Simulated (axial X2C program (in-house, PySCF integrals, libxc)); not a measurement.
**Relativistic diatomic calculation for BiCu**

- system: BiCu, single determinant with Ω = 0.
- method: HF, two-component X2C with atomic mean-field Coulomb and Gaunt terms, Bi dyall-v3z, Cu dyall-v3z (cores contracted) (axial X2C program (in-house, PySCF integrals, libxc))

**Input file**
```
{"zs": [83, 29], "q": 0, "bas": ["dyall-v3z", "dyall-v3z"], "levels": ["PBE0", "HF", "r2SCAN", "B3LYP"], "cc": false, "r0": 2.63, "npts": 10, "nst": 2, "ntry": 6}
```

The line is the task of a batch: nuclear charges, charge, bases, the levels to run, a first guess of the distance and further settings. This report covers HF with spin-orbit coupling. The log is that of the reference distance 2.508 Å.

Hardware: 1 CPU thread, shared host.

Launched within a batch (the task file carries these settings):
```bash
python <driver script> task.json out
```

**Output**
```
two-component X2C + atomic mean field  HF
basis functions 244  fitting functions 1430  grid points 5802
iter        total energy     max residual
   1     -23189.588963320     7.19e-01
   2     -23189.643618983     3.52e-02
   3     -23189.640762145     5.34e-02
   4     -23189.651696871     3.01e-03
   5     -23189.652160768     1.71e-03
   6     -23189.652336603     1.11e-03
   7     -23189.652440730     5.02e-04
   8     -23189.652454105     1.31e-04
   9     -23189.652455173     5.11e-05
  10     -23189.652455319     2.45e-05
  11     -23189.652455344     1.28e-05
  12     -23189.652455350     4.95e-06
  13     -23189.652455351     1.50e-06
converged
one-electron -32747.81982631  Coulomb 9536.12268182  exact exchange -464.22373314  xc functional 0.00000000  nuclear repulsion 507.86664541  atomic mean-field constant -21.59822313
```

**The points of the curve**

```csv
R (Å),E (hartree),"dipole (D; origin at the first atom, positive when the second is positive)",highest filled (eV),lowest empty (eV)
2.182,−23189.619110,2.76,−6.66,0.03
2.282,−23189.635741,2.82,−6.62,0.08
2.357,−23189.643851,2.85,−6.58,0.11
2.433,−23189.649211,2.86,−6.55,0.14
2.508,−23189.652455,2.86,−6.51,0.17
2.596,−23189.654224,2.85,−6.45,0.19
2.684,−23189.654367,2.83,−6.40,0.20
2.796,−23189.652844,2.78,−6.32,0.14
2.934,−23189.649227,2.70,−6.22,0.07
3.135,−23189.641999,2.55,−6.05,−0.04
```

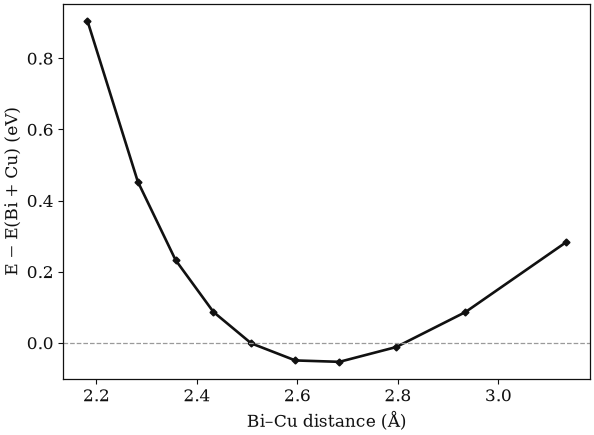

Fig. 1: Energy at 10 bond lengths, for one set of occupations held fixed; the line joins the points. A polynomial of degree 6 through 9 points gives rₑ = 2.648 Å, ωₑ = 163.4 cm⁻¹, ωₑxₑ = 0.37 cm⁻¹ and Bₑ = 0.04972 cm⁻¹. The minimum lies 0.06 eV below Bi + Cu, each computed as one determinant at the same level.

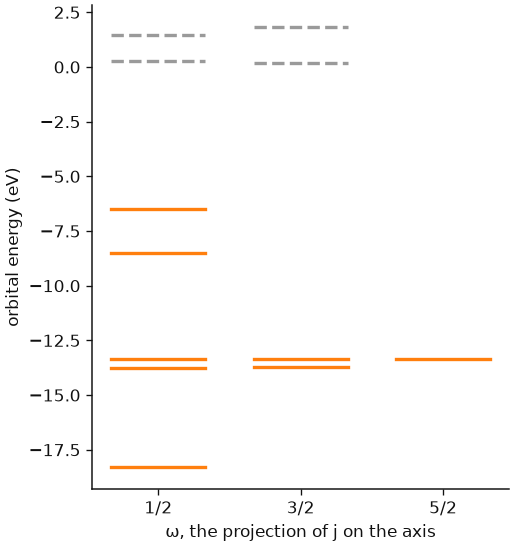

Fig. 2: Orbital energies near the frontier at 2.51 Å, filled (solid) and empty (dashed); the Kramers partners at −ω are degenerate and not drawn. The highest filled spinor (1/2; 71 % Bi p, 20 % Cu s) lies at −6.51 eV, the lowest empty one (3/2; 66 % Bi p, 33 % Cu p) at 0.17 eV.

**Results in brief**

```tsv
quantity	value
outcome	converged
bond length rₑ	2.648 Å
ωₑ	163.4 cm⁻¹
energy at the minimum	−23189.65447 hartree
wall time	12 s
```

**Remarks**

Hartree–Fock lacks correlation, so it usually binds too weakly. Limits: at long range the curve rises above Bi + Cu, so this determinant doesn't dissociate to them.
